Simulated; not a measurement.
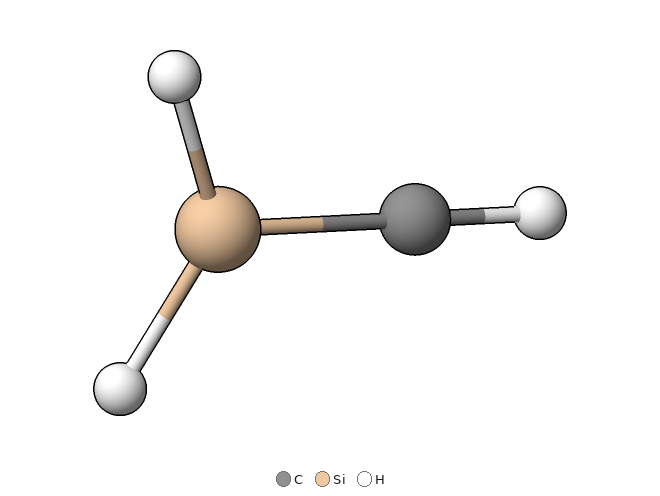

The species has charge +1 and is a spin singlet. The geometry was computed by an optimisation with PBE0-D4/def2-TZVP. No frequency run is at hand to confirm it as a minimum. Method: RKS PBE0-D4/def2-TZVPP.

Question: Estimate the LUMO energy (Kohn–Sham orbital).

Answer: −11.07 eV.

Question: Give the HOMO energy (Kohn–Sham orbital) at this level.

Answer: −14.14 eV.

Cost: the PBE0-D4/def2-TZVPP run behind this (5 atoms in its input) took 0.7 s of wall time on 2 threads of Intel Xeon at 2.6 GHz. The host was shared with other jobs. The program was a development build.
